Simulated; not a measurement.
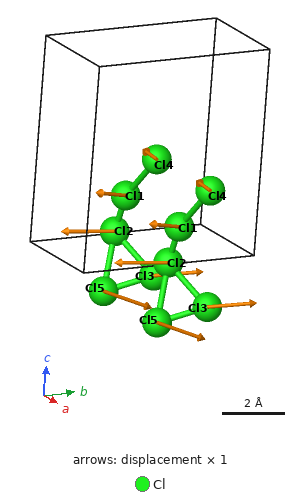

This is a relaxation of crystalline Cl (built on the random type) (coarse preliminary run). The starting structure is drawn; orange arrows show the displacements (the part carried along by the change of the cell is left out), at their true length.

A ball-and-stick model of the cell of the calculation, reduced to other axes, repeated 2 × 1 × 1 with one cell outlined, seen slightly off an axis. Lengths and directions refer to the drawn axes.

Case: random cell without symmetry.

These are results of DFT PBE, scalar-relativistic, plane waves, PAW, not measurements. Settings: plane-wave cutoff 420 eV; k-point mesh 4 × 4 × 4; occupations gaussian; smearing width 0.1 eV; no spin polarisation; cell and atoms relaxed; force threshold 0.04 eV/Å; at most 70 steps.

Q: What did the optimiser do to the structure, and how much energy did it gain?

A: After 24 accepted moves (27 points after the start) the energy has fallen by 2809 meV per atom. Largest force component: 29 eV/Å at the start, 0.023 eV/Å at the end. The pressure goes from 34.56 to −0.01 GPa. The line search rejected the trial steps at points 13, 23 of the run. The SCF was repeated once at an unchanged geometry on a basis and grid sized afresh for the cell, which shifted the energy by 0.6 meV per atom at most. The largest move relative to the cell is that of Cl2, 1.84 Å roughly along [1 −3 0]. The drawn cell changes as follows: a 4.684 → 4.997 Å (+6.7 %), b 5.564 → 5.811 Å (+4.4 %), c 7.331 → 8.331 Å (+13.6 %), α 79.7° → 79.1°, β 79.1° → 78.5°, γ 67.4° → 62.7°; the volume changes by +21.7 %. Among the contacts that change: Cl2–Cl3 2.033 → 4.985 Å, Cl2–Cl3 (another image) 4.734 → 2.289 Å, Cl2–Cl5 2.054 → 4.116 Å, Cl1–Cl3 2.768 → 4.770 Å. New bonds form: Cl2–Cl3 (another periodic image) (4.73 → 2.29 Å), Cl4–Cl5 (2.85 → 2.27 Å). Bonds break: Cl2–Cl3 (2.03 → 4.99 Å), Cl2–Cl5 (2.05 → 4.12 Å). Among the angles between lasting bonds that change: Cl2–Cl1–Cl4 158.7° → 149.7°. The space group stays P1 (No. 1). The run took of the order of 4 core-minutes on a shared host.

Limits of the set-up: an odd number of electrons was run without spin polarisation, which fails if the electron would localise.
